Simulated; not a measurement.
# Mg on Cu(100): change of the work function, part 2 of 4

Wanted: Δφ(θ) for Mg/Cu(100), starting from the hollow site.

Plane-wave DFT, PBE, built-in PAW.

So far, work function, upper face (eV): step 2 (the clean slab) 4.57.

## Step 3: Adsorbate added, k-mesh 4×4×1, coverage 0.111 ML

System of this step: Mg/Cu(100). The cell holds 37 atoms: 36 Cu and 1 Mg. Its edges and angles: a = 7.658 Å, b = 7.658 Å, c = 25.574 Å, α = 90.0°, β = 90.0°, γ = 90.0°. Vacuum lies along c.

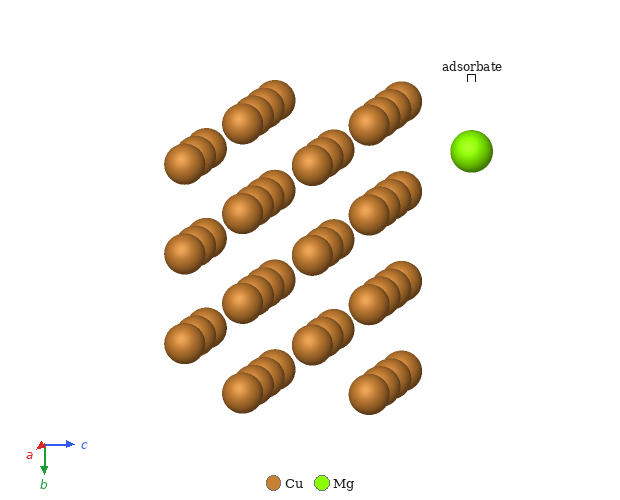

The cell of this step (copper orange, magnesium green). Some periodic images of atoms are drawn too.

The clean slab as it ended is repeated in the plane and the adsorbate is set on one face; the cell's size fixes the coverage, and the k-mesh shrinks with it to keep the sampling density about even. Adsorbate and upper layers relax, since the dipole depends on the height.

Input file input.yaml:

```yaml
crystal:
  lattice:
    - [7.6579664403, 0.0, 0.0]
    - [0.0, 7.6579664403, 0.0]
    - [0.0, 0.0, 25.5740669892]
  atoms:
    - { symbol: Cu, position: [0.1666666667, 0.1666666667, 0.3519189968] }
    - { symbol: Cu, position: [0.0, 0.0, 0.4224983068] }
    - { symbol: Cu, position: [0.1666666667, 0.1666666667, 0.4943026828] }
    - { symbol: Cu, position: [0.0, 0.0, 0.5637730383] }
    - { symbol: Cu, position: [0.1666666667, 0.5, 0.3519189968] }
    - { symbol: Cu, position: [0.0, 0.3333333333, 0.4224983068] }
    - { symbol: Cu, position: [0.1666666667, 0.5, 0.4943026828] }
    - { symbol: Cu, position: [0.0, 0.3333333333, 0.5637730383] }
    - { symbol: Cu, position: [0.1666666667, 0.8333333333, 0.3519189968] }
    - { symbol: Cu, position: [0.0, 0.6666666667, 0.4224983068] }
    - { symbol: Cu, position: [0.1666666667, 0.8333333333, 0.4943026828] }
    - { symbol: Cu, position: [0.0, 0.6666666667, 0.5637730383] }
    - { symbol: Cu, position: [0.5, 0.1666666667, 0.3519189968] }
    - { symbol: Cu, position: [0.3333333333, 0.0, 0.4224983068] }
    - { symbol: Cu, position: [0.5, 0.1666666667, 0.4943026828] }
    - { symbol: Cu, position: [0.3333333333, 0.0, 0.5637730383] }
    - { symbol: Cu, position: [0.5, 0.5, 0.3519189968] }
    - { symbol: Cu, position: [0.3333333333, 0.3333333333, 0.4224983068] }
    - { symbol: Cu, position: [0.5, 0.5, 0.4943026828] }
    - { symbol: Cu, position: [0.3333333333, 0.3333333333, 0.5637730383] }
    - { symbol: Cu, position: [0.5, 0.8333333333, 0.3519189968] }
    - { symbol: Cu, position: [0.3333333333, 0.6666666667, 0.4224983068] }
    - { symbol: Cu, position: [0.5, 0.8333333333, 0.4943026828] }
    - { symbol: Cu, position: [0.3333333333, 0.6666666667, 0.5637730383] }
    - { symbol: Cu, position: [0.8333333333, 0.1666666667, 0.3519189968] }
    - { symbol: Cu, position: [0.6666666667, 0.0, 0.4224983068] }
    - { symbol: Cu, position: [0.8333333333, 0.1666666667, 0.4943026828] }
    - { symbol: Cu, position: [0.6666666667, 0.0, 0.5637730383] }
    - { symbol: Cu, position: [0.8333333333, 0.5, 0.3519189968] }
    - { symbol: Cu, position: [0.6666666667, 0.3333333333, 0.4224983068] }
    - { symbol: Cu, position: [0.8333333333, 0.5, 0.4943026828] }
    - { symbol: Cu, position: [0.6666666667, 0.3333333333, 0.5637730383] }
    - { symbol: Cu, position: [0.8333333333, 0.8333333333, 0.3519189968] }
    - { symbol: Cu, position: [0.6666666667, 0.6666666667, 0.4224983068] }
    - { symbol: Cu, position: [0.8333333333, 0.8333333333, 0.4943026828] }
    - { symbol: Cu, position: [0.6666666667, 0.6666666667, 0.5637730383] }
    - { symbol: Mg, position: [0.1666666667, 0.1666666667, 0.6480810032] }
kpoints:
  mp_grid: { grid: [4, 4, 1] }
hamiltonian:
  xc: pbe
scf:
  occupations: { method: fermi_dirac, width: 0.1 }
  convergence: { dr2_threshold: 1.0e-08 }
efield:
  axis: 3
  dipole_correction: true
  ramp_position: 0.97
  ramp_width: 0.06
relax:
  f_tol: 0.02
  max_steps: 60
  constraints:
    - { sites: [0, 1, 4, 5, 8, 9, 12, 13, 16, 17, 20, 21, 24, 25, 28, 29, 32, 33] }
output:
  write_potential: true
  write_density: true
  volumetric_format: npy
```

Launch:

```bash
> dft run input.yaml --threads 4 --pin off --max-ram 16384MiB --backend cpu --events-out ev --progress --plain --runs-dir out
```

Numbers of over 12 decimals in the logs are rounded to 6 here.

Output:

```text
[...]
Crystal: 37 atoms, lattice volume = 1499.777 Å³
Basis set: ecut = 420 eV, 29305 PW (Γ), exchange–correlation on 108×108×360 points (8 copies of the dense FFT grid, shifted against one another)
Bands: 417, of which v1, the nominal top of the filled ones, is band 347 counted from 1 (346 counted from 0)
Symmetry: 8 space group operations
[...]
k-points: 6 of 16
[...]
SCF iter   1: F=—  HF=-240419.325177 eV  |F-HF|=—  |Δ(HF+E_count)|=         —  Δρ=1.54e-3  dr2=7.21e-2  ethr=1.77e-3  p=0.293 e·Å  D=3.54e-2 V/Å  ΔV_dip=-0.90 eV  dr2_dipole=5.31e-7  V_vac-E_F(+/−)=3.55/4.46 eV  ⟨swp⟩=7.3  Hψ=10378  notcnv=0  defer=197
[...]
SCF iter  12: F=-240419.360584 eV  HF=-240419.360584 eV  |F-HF|=2.62e-8  |Δ(HF+E_count)|=   1.03e-7  Δρ=8.22e-7  dr2=6.94e-9  ethr=1.44e-12  p=0.297 e·Å  D=3.58e-2 V/Å  ΔV_dip=-0.92 eV  dr2_dipole=4.69e-12  V_vac-E_F(+/−)=3.58/4.50 eV  ⟨swp⟩=9.7  Hψ=16312  notcnv=0
SCF 1 converged in 12 iterations: F = -240419.360584 eV  dr2 = 6.94e-9
[...]
relax step   1: F+E_penalty+E_count = -240419.36058370 eV  Δ(F+E_penalty+E_count) = +0.000e0 eV  max|allowed force component| = 6.891e-1 eV/Å  Δτ_max = 0.0000 Å  (12 SCF iters, accepted)
[...]
SCF iter  11: F=-240419.441427 eV  HF=-240419.441427 eV  |F-HF|=1.97e-8  |Δ(HF+E_count)|=   3.91e-8  Δρ=4.03e-7  dr2=1.89e-9  ethr=1.44e-12  p=0.295 e·Å  D=3.56e-2 V/Å  ΔV_dip=-0.91 eV  dr2_dipole=3.12e-11  V_vac-E_F(+/−)=3.60/4.51 eV  ⟨swp⟩=6.8  Hψ=15870  notcnv=0
SCF 2 converged in 11 iterations: F = -240419.441427 eV  dr2 = 1.89e-9
[...]
relax step   2: F+E_penalty+E_count = -240419.44142742 eV  Δ(F+E_penalty+E_count) = -8.084e-2 eV  max|allowed force component| = 3.111e-1 eV/Å  Δτ_max = 0.1442 Å  (11 SCF iters, accepted)
SCF iter   1: F=—  HF=-240419.462302 eV  |F-HF|=—  |Δ(HF+E_count)|=         —  Δρ=8.55e-4  dr2=1.20e-2  ethr=1.26e-5  p=0.295 e·Å  D=3.56e-2 V/Å  ΔV_dip=-0.91 eV  dr2_dipole=7.03e-4  V_vac-E_F(+/−)=3.60/4.51 eV  ⟨swp⟩=6.7  Hψ=8945  notcnv=0  defer=266
[...]
SCF iter  11: F=-240419.460308 eV  HF=-240419.460308 eV  |F-HF|=2.03e-8  |Δ(HF+E_count)|=   4.90e-8  Δρ=5.11e-7  dr2=2.65e-9  ethr=1.44e-12  p=0.290 e·Å  D=3.50e-2 V/Å  ΔV_dip=-0.90 eV  dr2_dipole=4.86e-11  V_vac-E_F(+/−)=3.62/4.51 eV  ⟨swp⟩=9.3  Hψ=16009  notcnv=0
SCF 3 converged in 11 iterations: F = -240419.460308 eV  dr2 = 2.65e-9
relax step   3: F+E_penalty+E_count = -240419.46030767 eV  Δ(F+E_penalty+E_count) = -1.888e-2 eV  max|allowed force component| = 1.232e-1 eV/Å  Δτ_max = 0.1146 Å  (11 SCF iters, accepted)
SCF iter   1: F=—  HF=-240419.462253 eV  |F-HF|=—  |Δ(HF+E_count)|=         —  Δρ=3.02e-4  dr2=9.97e-4  ethr=1.01e-6  p=0.290 e·Å  D=3.50e-2 V/Å  ΔV_dip=-0.90 eV  dr2_dipole=7.54e-6  V_vac-E_F(+/−)=3.62/4.51 eV  ⟨swp⟩=5.3  Hψ=7000  notcnv=0  defer=263
[...]
SCF iter   9: F=-240419.462752 eV  HF=-240419.462752 eV  |F-HF|=4.62e-8  |Δ(HF+E_count)|=   1.86e-8  Δρ=5.43e-7  dr2=4.23e-9  ethr=1.44e-12  p=0.291 e·Å  D=3.52e-2 V/Å  ΔV_dip=-0.90 eV  dr2_dipole=3.79e-10  V_vac-E_F(+/−)=3.61/4.51 eV  ⟨swp⟩=8.3  Hψ=17702  notcnv=0
SCF 4 converged in 9 iterations: F = -240419.462752 eV  dr2 = 4.23e-9
relax step   4: F+E_penalty+E_count = -240419.46275238 eV  Δ(F+E_penalty+E_count) = -2.445e-3 eV  max|allowed force component| = 9.281e-3 eV/Å  Δτ_max = 0.0259 Å  (9 SCF iters, accepted)
NSCF: frozen V_eff on 6 k-points
the search or the solves at the SCF's close seem to have found levels that the self-consistency loop had missed (the run counts 5). By its estimate they hold under 1e-12 electrons; where the run keeps them, the occupations were computed again with them
WARN: The input density's exchange-correlation potential varies sharply where the density is thin. Do not read a vacuum level from v_tot or v_xc, or from such a field of the output density. On a cell that repeats whose density bears no net charge and no dipole along the vacuum's axis use v_es (v_loc + v_h of the components); under efield.dipole_correction with no amplitude use v_es + v_field, which holds any external [...]
SCF converged after 9 iterations
Free energy (F): -240419.462752 eV
[...]
Internal energy: -240419.037229 eV  (E = F + TS)
E sigma→0 (E₀):  -240419.249991 eV
Entropy (-TS):   -0.425523 eV (-11.501 meV/atom)
Fermi energy:    2.021378 eV
Dipole field:    D = 0.035160 V/Å  (p = 0.291414 e·Å, saw-weighted, corrected)
Work function:   Φ+ = 3.6137 eV   Φ− = 4.5129 eV
[...]
--- Forces (eV/Å), atoms counted from 1 ---
  atom   1  Cu     0.00000000     0.00000000     0.11602141
  atom   2  Cu    -0.01924973    -0.01924973    -0.13012451
  atom   3  Cu     0.00000000     0.00000000    -0.00533798
  atom   4  Cu    -0.00410382    -0.00410382    -0.00030128
  atom   5  Cu     0.00000000    -0.02227939     0.12117976
  atom   6  Cu    -0.01924973     0.01924973    -0.13012451
  atom   7  Cu     0.00000000    -0.00894037     0.00185796
  atom   8  Cu    -0.00410382     0.00410382    -0.00030128
  atom   9  Cu     0.00000000     0.02227939     0.12117976
  atom  10  Cu     0.00348420     0.00000000    -0.11183715
  atom  11  Cu     0.00000000     0.00894037     0.00185796
  atom  12  Cu     0.00727451     0.00000000    -0.00032257
  atom  13  Cu    -0.02227939     0.00000000     0.12117976
  atom  14  Cu     0.01924973    -0.01924973    -0.13012451
  atom  15  Cu    -0.00894037     0.00000000     0.00185796
  atom  16  Cu     0.00410382    -0.00410382    -0.00030128
  atom  17  Cu    -0.01590428    -0.01590428     0.12292063
  atom  18  Cu     0.01924973     0.01924973    -0.13012451
  atom  19  Cu    -0.00227818    -0.00227818    -0.00199600
  atom  20  Cu     0.00410382     0.00410382    -0.00030128
  atom  21  Cu    -0.01590428     0.01590428     0.12292063
  atom  22  Cu    -0.00348420     0.00000000    -0.11183715
  atom  23  Cu    -0.00227818     0.00227818    -0.00199600
  atom  24  Cu    -0.00727451     0.00000000    -0.00032257
  atom  25  Cu     0.02227939     0.00000000     0.12117976
  atom  26  Cu     0.00000000     0.00348420    -0.11183715
  atom  27  Cu     0.00894037     0.00000000     0.00185796
  atom  28  Cu     0.00000000     0.00727451    -0.00032257
  atom  29  Cu     0.01590428    -0.01590428     0.12292063
  atom  30  Cu     0.00000000    -0.00348420    -0.11183715
  atom  31  Cu     0.00227818    -0.00227818    -0.00199600
  atom  32  Cu     0.00000000    -0.00727451    -0.00032257
  atom  33  Cu     0.01590428     0.01590428     0.12292063
  atom  34  Cu    -0.00000000     0.00000000    -0.12224514
  atom  35  Cu     0.00227818     0.00227818    -0.00199600
  atom  36  Cu    -0.00000000     0.00000000    -0.00327444
  atom  37  Mg     0.00000000     0.00000000     0.00928145
  max |Σ_I F_I| component: 4.73e-5 eV/Å
--- Band table (eV; the first three rows and the last of 6) ---
  k-point 0: bands = [... 343 lower, 0.8810, 1.3858, 1.3858, 1.5102, 1.5362, 2.1088, 2.1088, 2.1408, ... 66 higher]
  k-point 1: bands = [... 343 lower, 1.3417, 1.3724, 1.6573, 1.7774, 1.8196, 1.8242, 2.1079, 2.4405, ... 66 higher]
  k-point 2: bands = [... 343 lower, 1.6429, 1.6896, 1.9118, 1.9819, 2.1354, 2.1530, 2.3617, 2.3639, ... 66 higher]
  k-point 5: bands = [... 343 lower, 2.2508, 2.2511, 2.2562, 2.2562, 2.2577, 2.2581, 2.7760, 2.7760, ... 66 higher]
--- Relaxed structure (4 steps of the walk, 4 accepted, 0 SCFs on fresh bases) ---
  F+E_penalty+E_count = -240419.46275238 eV   max|allowed force component| = 9.281e-3 eV/Å
  atoms:
    - { symbol: Cu, position: [0.166667, 0.166667, 0.351919] }
    - { symbol: Cu, position: [1.6666659794015235e-11, 1.6666659794015235e-11, 0.4224983068] }
    - { symbol: Cu, position: [0.166667, 0.166667, 0.493153] }
    - { symbol: Cu, position: [-0.00144817, -0.00144817, 0.564509] }
    - { symbol: Cu, position: [0.166667, 0.500000, 0.351919] }
    - { symbol: Cu, position: [1.6666659794015235e-11, 0.333333, 0.4224983068] }
    - { symbol: Cu, position: [0.166667, 0.499615, 0.494227] }
    - { symbol: Cu, position: [-0.00144817, 0.334782, 0.564509] }
    - { symbol: Cu, position: [0.166667, 0.833333, 0.351919] }
    - { symbol: Cu, position: [1.6666659794015235e-11, 0.666667, 0.4224983068] }
    - { symbol: Cu, position: [0.166667, 0.833718, 0.494227] }
    - { symbol: Cu, position: [0.00021418, 0.666667, 0.564137] }
    - { symbol: Cu, position: [0.500000, 0.166667, 0.351919] }
    - { symbol: Cu, position: [0.333333, 1.6666659794015235e-11, 0.4224983068] }
    - { symbol: Cu, position: [0.499615, 0.166667, 0.494227] }
    - { symbol: Cu, position: [0.334782, -0.00144817, 0.564509] }
    - { symbol: Cu, position: [0.500000, 0.500000, 0.351919] }
    - { symbol: Cu, position: [0.333333, 0.333333, 0.4224983068] }
    - { symbol: Cu, position: [0.499885, 0.499885, 0.494372] }
    - { symbol: Cu, position: [0.334782, 0.334782, 0.564509] }
    - { symbol: Cu, position: [0.500000, 0.833333, 0.351919] }
    - { symbol: Cu, position: [0.333333, 0.666667, 0.4224983068] }
    - { symbol: Cu, position: [0.499885, 0.833449, 0.494372] }
    - { symbol: Cu, position: [0.333119, 0.666667, 0.564137] }
    - { symbol: Cu, position: [0.833333, 0.166667, 0.351919] }
    - { symbol: Cu, position: [0.666667, 1.6666659794015235e-11, 0.4224983068] }
    - { symbol: Cu, position: [0.833718, 0.166667, 0.494227] }
    - { symbol: Cu, position: [0.666667, 0.00021418, 0.564137] }
    - { symbol: Cu, position: [0.833333, 0.500000, 0.351919] }
    - { symbol: Cu, position: [0.666667, 0.333333, 0.4224983068] }
    - { symbol: Cu, position: [0.833449, 0.499885, 0.494372] }
    - { symbol: Cu, position: [0.666667, 0.333119, 0.564137] }
    - { symbol: Cu, position: [0.833333, 0.833333, 0.351919] }
    - { symbol: Cu, position: [0.666667, 0.666667, 0.4224983068] }
    - { symbol: Cu, position: [0.833449, 0.833449, 0.494372] }
    - { symbol: Cu, position: [0.666667, 0.666667, 0.563688] }
    - { symbol: Mg, position: [0.166667, 0.166667, 0.638976] }
```

Elapsed: 16 min, on 4 threads of Arm Neoverse V1, shared host; peak memory 11 GiB; 62 min of CPU time.

Step by step:

| step | energy less that of the first step (eV) | largest force component (eV/Å) |
| --- | --- | --- |
| 1 | 0.0000 | 0.6891 |
| 2 | -0.0808 | 0.3111 |
| 3 | -0.0997 | 0.1232 |
| 4 | -0.1022 | 0.0093 |

The run keeps the 8 symmetry operations that it works with, so distortions that break them were not tested.

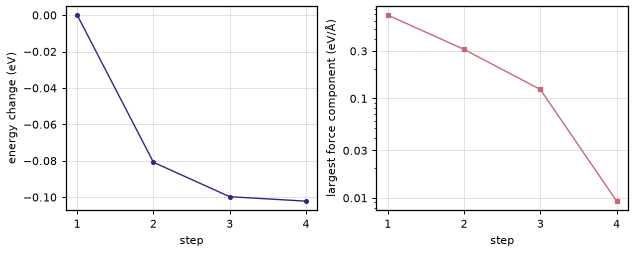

Energy and largest force along the relaxation.

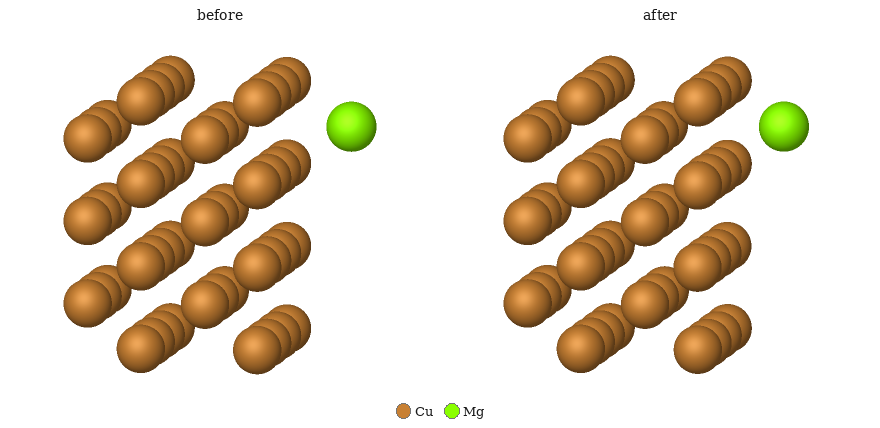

Before and after, at one scale.

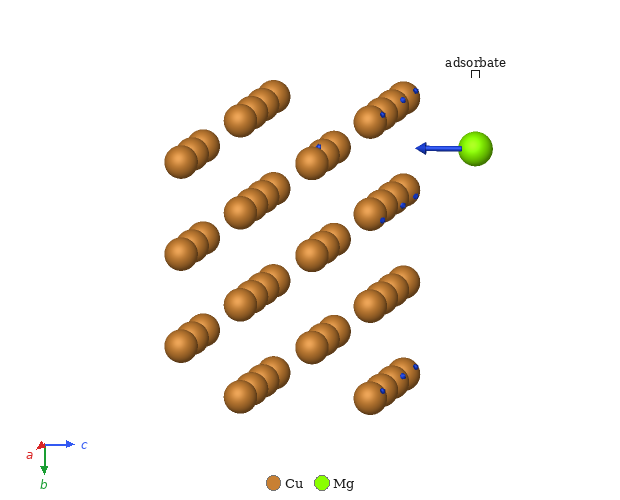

Displacements in the relaxation, exaggerated; the longest in the cell stands for 0.23 Å. Some periodic images of atoms are drawn too.

The atoms that moved most (Å):

| atom | dx | dy | dz | length |
| --- | --- | --- | --- | --- |
| Mg37 | 0.000 | 0.000 | -0.233 | 0.233 |
| Cu3 | 0.000 | 0.000 | -0.029 | 0.029 |
| Cu20 | 0.011 | 0.011 | 0.019 | 0.025 |
| Cu16 | 0.011 | -0.011 | 0.019 | 0.025 |
| Cu8 | -0.011 | 0.011 | 0.019 | 0.025 |
| Cu4 | -0.011 | -0.011 | 0.019 | 0.025 |
| Cu32 | 0.000 | -0.002 | 0.009 | 0.009 |
| Cu24 | -0.002 | 0.000 | 0.009 | 0.009 |

The relaxed structure:

```cif
data_structure
_symmetry_space_group_name_H-M 'P 1'
_symmetry_Int_Tables_number 1
_cell_length_a 7.6580
_cell_length_b 7.6580
_cell_length_c 25.5741
_cell_angle_alpha 90.000
_cell_angle_beta 90.000
_cell_angle_gamma 90.000
_cell_volume 1499.78
loop_
_atom_site_label
_atom_site_type_symbol
_atom_site_fract_x
_atom_site_fract_y
_atom_site_fract_z
_atom_site_occupancy
Cu1 Cu 0.16667 0.16667 0.35192 1
Cu2 Cu 0.00000 0.00000 0.42250 1
Cu3 Cu 0.16667 0.16667 0.49315 1
Cu4 Cu 0.99855 0.99855 0.56451 1
Cu5 Cu 0.16667 0.50000 0.35192 1
Cu6 Cu 0.00000 0.33333 0.42250 1
Cu7 Cu 0.16667 0.49962 0.49423 1
Cu8 Cu 0.99855 0.33478 0.56451 1
Cu9 Cu 0.16667 0.83333 0.35192 1
Cu10 Cu 0.00000 0.66667 0.42250 1
Cu11 Cu 0.16667 0.83372 0.49423 1
Cu12 Cu 0.00021 0.66667 0.56414 1
Cu13 Cu 0.50000 0.16667 0.35192 1
Cu14 Cu 0.33333 0.00000 0.42250 1
Cu15 Cu 0.49962 0.16667 0.49423 1
Cu16 Cu 0.33478 0.99855 0.56451 1
Cu17 Cu 0.50000 0.50000 0.35192 1
Cu18 Cu 0.33333 0.33333 0.42250 1
Cu19 Cu 0.49988 0.49988 0.49437 1
Cu20 Cu 0.33478 0.33478 0.56451 1
Cu21 Cu 0.50000 0.83333 0.35192 1
Cu22 Cu 0.33333 0.66667 0.42250 1
Cu23 Cu 0.49988 0.83345 0.49437 1
Cu24 Cu 0.33312 0.66667 0.56414 1
Cu25 Cu 0.83333 0.16667 0.35192 1
Cu26 Cu 0.66667 0.00000 0.42250 1
Cu27 Cu 0.83372 0.16667 0.49423 1
Cu28 Cu 0.66667 0.00021 0.56414 1
Cu29 Cu 0.83333 0.50000 0.35192 1
Cu30 Cu 0.66667 0.33333 0.42250 1
Cu31 Cu 0.83345 0.49988 0.49437 1
Cu32 Cu 0.66667 0.33312 0.56414 1
Cu33 Cu 0.83333 0.83333 0.35192 1
Cu34 Cu 0.66667 0.66667 0.42250 1
Cu35 Cu 0.83345 0.83345 0.49437 1
Cu36 Cu 0.66667 0.66667 0.56369 1
Mg37 Mg 0.16667 0.16667 0.63898 1
```

Numbers from this step:

- energy at zero smearing: -240419.2500 eV
- work function, upper face: 3.614 eV
- work function, lower face: 4.513 eV
- dipole along the normal: 0.2914 e·Å
- step between the vacuum levels: -0.8992 eV

Running mean over 1.805 Å of the planar mean; the ramp of the sawtooth is left out. Table of electron's electrostatic potential energy less the Fermi level by z:

| z (Å) | electron's electrostatic potential energy less the Fermi level (eV) |
| --- | --- |
| 3 | 4.51 |
| 4 | 4.51 |
| 5 | 4.51 |
| 6 | 4.48 |
| 7 | 4.04 |
| 8 | -1.48 |
| 9 | -8.32 |
| 10 | -8.74 |
| 11 | -8.75 |
| 12 | -8.59 |
| 13 | -8.86 |
| 14 | -8.75 |
| 15 | -5.96 |
| 16 | 1.45 |
| 17 | 2.62 |
| 18 | 3.43 |
| 19 | 3.59 |
| 20 | 3.61 |
| 21 | 3.61 |
| 22 | 3.61 |

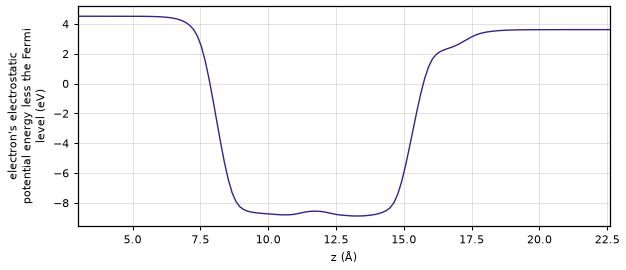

Electron's electrostatic potential energy less the Fermi level against z.

The relaxation took 4 steps and lowered the energy by 0.10 eV; the largest force on the free atoms ends at 0.0093 eV/Å.

The covered face has 3.61 eV, -0.96 eV against the clean one; the bare back face has moved by -0.07 eV, a measure of how thin the slab is.

(Continued in part 3 of 4.)

[Logs are printed without paths, hosts, clocks, repeated set-up lines and the standing remarks that a program may print on its own settings, such as how far it seeks lower states.]

[Hosts, paths, dates, database ids (printed as entryN), source tags and the programs' standing remarks are cut or masked in the printed files.]

[Maps of the electrostatic potential energy from the program leave out the sawtooth potential of an applied field or a dipole correction, so their vacuum need not be flat; planar profiles and work functions include it.]
